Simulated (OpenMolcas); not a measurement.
## Single-point calculation of C4H5N (part 1 of 2)

System: C4H5N (trans-Crotononitrile), multiplicity 3.
Method: CASPT2/ANO-XS-VDZP, DKH2 (OpenMolcas 26.06).

The geometry is that of the parent species in another charge or spin state. The geometry comes from this level: GFN2-xTB.

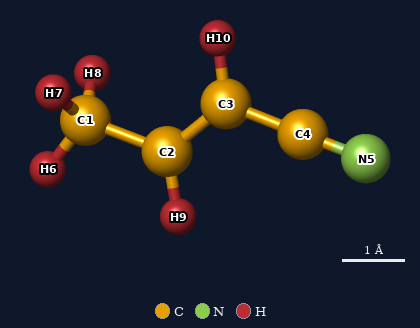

Fig. 1: The input geometry (ball-and-stick view, seen at a tilt; atoms are numbered from 1 in the order of the input). Bond lengths as drawn: C–C 1.33 to 1.49 Å, C–H 1.08 to 1.09 Å and C–N 1.15 Å.

**Results in brief**

| quantity | value |
| --- | --- |
| outcome | converged |
| total energy | −209.420601 hartree |
| CASSCF energy | −208.802427 hartree |
| basis functions | 95 |
| hardware | 1 thread of Arm Neoverse V1, 24 GiB of memory available, shared host |
| wall time | 7.5 s |
| peak memory | 0.083 GiB |

**The input**
```
* C4H5N CASPT2
>>> EXPORT MOLCAS_PRINT=2
&GATEWAY
Coord
10
angstrom
C       -0.661850      -1.297590       0.500110
C       -0.331510       0.137340       0.264550
C        0.665420       0.543400      -0.522290
C        0.965250       1.902550      -0.727510
N        1.221480       3.007600      -0.899110
H       -1.488180      -1.400010       1.197130
H       -0.934790      -1.783880      -0.436260
H        0.202120      -1.827090       0.901380
H       -0.943170       0.875400       0.765860
H        1.305230      -0.157720      -1.043860
Basis=ANO-XS-VDZP
Group=NoSym
RICD
&SEWARD
Relativistic=R02E00
&RASSCF
FileOrb=$CurrDir/step2.RasOrb
Spin=3
Nactel=4 0 0
Inactive=16
Ras2=4
OrbListing=Nothing
OrbAppear=Compact
&CASPT2
Imaginary=0.2
```

Run as:
```bash
export MOLCAS_MEM=1860
pymolcas step4.input > step4.log
```

**Output**
```
--- Start Module: gateway ---

                                              &GATEWAY

                       available to each process: 1.9 GB of memory, 1 thread

++    Symmetry information:
      ---------------------

                    Character Table for C1

                             E
                    a        1  x, y, xy, Rz, z, xz, Ry, yz, Rx, I
--

++    Basis set information:
      ----------------------

      Basis set label: C.ANO-XS...3S2P1D.

      Electronic valence basis set:
      ------------------
      Associated Effective Charge   6.000000 au
      Associated Actual Charge      6.000000 au
      Nuclear Model: Finite nucleus - Gaussian distribution
        Gaussian exponent, Xi/bohr**(-2):  6.80775E+08

      Shell  nPrim  nBasis  Cartesian Spherical Contaminant
         s       8       3        X
         p       4       2        X
         d       1       1                 X

      Basis set label: N.ANO-XS...3S2P1D.

      Electronic valence basis set:
      ------------------
      Associated Effective Charge   7.000000 au
      Associated Actual Charge      7.000000 au
      Nuclear Model: Finite nucleus - Gaussian distribution
        Gaussian exponent, Xi/bohr**(-2):  6.28656E+08

      Shell  nPrim  nBasis  Cartesian Spherical Contaminant
         s       8       3        X
         p       4       2        X
         d       1       1                 X

      Basis set label: H.ANO-XS...2S1P.

      Electronic valence basis set:
      ------------------
      Associated Effective Charge   1.000000 au
      Associated Actual Charge      1.000000 au
      Nuclear Model: Finite nucleus - Gaussian distribution
        Gaussian exponent, Xi/bohr**(-2):  2.12482E+09

      Shell  nPrim  nBasis  Cartesian Spherical Contaminant
         s       4       2        X
         p       1       1        X
--

++    Molecular structure info:
      -------------------------

                    ************************************************
                    **** Cartesian Coordinates / bohr, angstrom ****
                    ************************************************

     Center  Label                x              y              z                     x              y              z
        1      C1              -1.250715      -2.452090       0.945071             -0.661850      -1.297590       0.500110
        2      C2              -0.626463       0.259535       0.499927             -0.331510       0.137340       0.264550
        3      C3               1.257462       1.026877      -0.986985              0.665420       0.543400      -0.522290
        4      C4               1.824058       3.595298      -1.374795              0.965250       1.902550      -0.727510
        5      N5               2.308263       5.683540      -1.699072              1.221480       3.007600      -0.899110
        6      H6              -2.812253      -2.645635       2.262248             -1.488180      -1.400010       1.197130
        7      H7              -1.766497      -3.371045      -0.824412             -0.934790      -1.783880      -0.436260
        8      H8               0.381951      -3.452700       1.703361              0.202120      -1.827090       0.901380
        9      H9              -1.782333       1.654266       1.447266             -0.943170       0.875400       0.765860
       10      H10              2.466527      -0.298048      -1.972610              1.305230      -0.157720      -1.043860

                    ***************************************
                    *    InterNuclear Distances / bohr    *
                    ***************************************

               1 C1            2 C2            3 C3            4 C4            5 N5            6 H6
    1 C1       0.000000
    2 C2       2.817934        0.000000
    3 C3       4.703935        2.519701        0.000000
    4 C4       7.169861        4.543892        2.658612        0.000000
    5 N5       9.265327        6.547369        4.826568        2.168032        0.000000
    6 H6       2.052027        4.040231        6.372396        8.583281       10.549261        0.000000
    7 H7       2.059509        4.029226        5.339707        7.856522        9.967658        3.338756
    8 H8       2.059569        4.030613        5.298216        7.824896        9.937711        3.341653
    9 H9       4.170968        2.044202        3.944559        4.973700        6.547325        4.496008
   10 H10      5.193327        3.998865        2.046637        3.991027        5.989930        7.163149

               7 H7            8 H8            9 H9           10 H10
    7 H7       0.000000
    8 H8       3.318454        0.000000
    9 H9       5.514936        5.552550        0.000000
   10 H10      5.355386        5.273523        5.793090        0.000000

                    *******************************************
                    *    InterNuclear Distances / angstrom    *
                    *******************************************

               1 C1            2 C2            3 C3            4 C4            5 N5            6 H6
    1 C1       0.000000
    2 C2       1.491186        0.000000
    3 C3       2.489215        1.333368        0.000000
    4 C4       3.794127        2.404524        1.406877        0.000000
    5 N5       4.903000        3.464719        2.554110        1.147273        0.000000
    6 H6       1.085886        2.137998        3.372127        4.542077        5.582428        0.000000
    7 H7       1.089845        2.132174        2.825651        4.157493        5.274657        1.766794
    8 H8       1.089877        2.132908        2.803695        4.140757        5.258810        1.768327
    9 H9       2.207181        1.081745        2.087371        2.631968        3.464695        2.379185
   10 H10      2.748190        2.116108        1.083033        2.111960        3.169735        3.790575

               7 H7            8 H8            9 H9           10 H10
    7 H7       0.000000
    8 H8       1.756050        0.000000
    9 H9       2.918378        2.938283        0.000000
   10 H10      2.833948        2.790628        3.065571        0.000000

                    **************************************
                    *    Valence Bond Angles / degree    *
                    **************************************
                          Atom centers                 Phi
                      2 C2       1 C1       6 H6       111.15
                      2 C2       1 C1       7 H7       110.43
                      2 C2       1 C1       8 H8       110.49
                      6 H6       1 C1       7 H7       108.59
                      6 H6       1 C1       8 H8       108.73
                      7 H7       1 C1       8 H8       107.34
                      1 C1       2 C2       3 C3       123.50
                      1 C1       2 C2       9 H9       117.26
                      3 C3       2 C2       9 H9       119.24
                      2 C2       3 C3       4 C4       122.66
                      2 C2       3 C3      10 H10      121.92
                      4 C4       3 C3      10 H10      115.42
                      3 C3       4 C4       5 N5       179.36

           ***************************************************************
           *              Valence Dihedral Angles / degree               *
           ***************************************************************
                    Atom centers                       Phi1     Phi2     Theta
           6 H6       1 C1       2 C2       9 H9        111.15   117.26    -1.81
           7 H7       1 C1       2 C2       9 H9        110.43   117.26   118.78
           8 H8       1 C1       2 C2       9 H9        110.49   117.26  -122.61
           3 C3       2 C2       1 C1       6 H6        123.50   111.15   178.22
           3 C3       2 C2       1 C1       7 H7        123.50   110.43   -61.19
           3 C3       2 C2       1 C1       8 H8        123.50   110.49    57.42
           1 C1       2 C2       3 C3       4 C4        123.50   122.66  -179.72
           1 C1       2 C2       3 C3      10 H10       123.50   121.92    -0.10
           9 H9       2 C2       3 C3      10 H10       119.24   121.92   179.93
           4 C4       3 C3       2 C2       9 H9        122.66   119.24     0.31
           2 C2       3 C3       4 C4       5 N5        122.66   179.36   161.61
           5 N5       4 C4       3 C3      10 H10       179.36   115.42   -18.03
--

            Nuclear Potential Energy            139.53541063 au

--- Stop Module: gateway /rc=_RC_ALL_IS_WELL_ ---

--- Start Module: seward ---

                                              &SEWARD

                       available to each process: 1.9 GB of memory, 1 thread

               SEWARD will generate:
                  Multipole Moment integrals up to order  2
                  Kinetic Energy integrals
                  Nuclear Attraction integrals (finite nuclei - Gaussian type)
                  One-Electron Hamiltonian integrals
                  Velocity integrals
                  Relativistic Douglas-Kroll-Hess integrals:
                    - Parametrization         : EXP
                    - DKH order of Hamiltonian: 2
                    - DKH order of Properties : 0
                         - multipole moment operators
                         - electric potential operators
                         - contact operators
                  Orbital angular momentum around (  0.6449   1.5000  -0.4797 )
                  Velocity quadrupole around (  0.6449   1.5000  -0.4797 )
                  RI decomposed two-electron repulsion integrals stored Cholesky style
                   - acCD auxiliary basis
                   - CD Threshold:   1.00E-04

                   Integrals are discarded if absolute value <: 1.00E-14
                   Integral cutoff threshold is set to       <: 1.00E-16

            Nuclear Potential Energy            139.53541063 au

      Basis set specifications :
      Symmetry species         a
      Basis functions           95

--- Stop Module: seward /rc=_RC_ALL_IS_WELL_ ---
--- Module seward spent 1 second ---

--- Start Module: rasscf ---

                                              &RASSCF

                       available to each process: 1.9 GB of memory, 1 thread

      Header of the ONEINT file:
      --------------------------

      OrdInt status: non-squared

      Cartesian coordinates in angstrom:
      -----------------------------------------------------
      No.  Label        X            Y            Z
      -----------------------------------------------------
       1   C1        -0.66185000  -1.29759000   0.50011000
       2   C2        -0.33151000   0.13734000   0.26455000
       3   C3         0.66542000   0.54340000  -0.52229000
       4   C4         0.96525000   1.90255000  -0.72751000
       5   N5         1.22148000   3.00760000  -0.89911000
       6   H6        -1.48818000  -1.40001000   1.19713000
       7   H7        -0.93479000  -1.78388000  -0.43626000
       8   H8         0.20212000  -1.82709000   0.90138000
       9   H9        -0.94317000   0.87540000   0.76586000
      10   H10        1.30523000  -0.15772000  -1.04386000
      -----------------------------------------------------
      Nuclear repulsion energy =  139.53541063

++    Wave function specifications:
      -----------------------------

      Number of closed shell electrons          32
      Number of electrons in active shells       4
      Max number of holes in RAS1 space          0
      Max nr of electrons in RAS3 space          0
      Number of inactive orbitals               16
      Number of active orbitals                  4
      Number of secondary orbitals              75
      Spin quantum number                      1.0
      State symmetry                             1
--

++    Orbital specifications:
      -----------------------

      Symmetry species                           1
                                                 a
      Frozen orbitals                            0
      Inactive orbitals                         16
      Active orbitals                            4
      RAS1 orbitals                              0
      RAS2 orbitals                              4
      RAS3 orbitals                              0
      Secondary orbitals                        75
      Deleted orbitals                           0
      Number of basis functions                 95
--

++    CI expansion specifications:
      ----------------------------

      Number of CSFs                            15
      Number of determinants                    16
      Number of root(s) required                 1
      Root chosen for geometry opt.              1
      CI root used                               1

      highest root included in the CI            1
      max. size of the explicit Hamiltonian     15
--

++    Optimization specifications:
      ----------------------------

      RASSCF algorithm: LK RI/DF
      Maximum number of macro iterations       200
      Maximum number of SX iterations          100
      Threshold for RASSCF energy            1.000E-08
      Threshold for max MO rotation          1.000E-01
      Threshold for max BLB element          1.000E-04
      Level shift parameter                  5.000E-01
      Make Quasi-Newton update
--

      The MO-coefficients are taken from the file:
      step2.RasOrb
      Title: RASSCF average (pseudo-natural) orbitals

      Total molecular charge    0.00
```
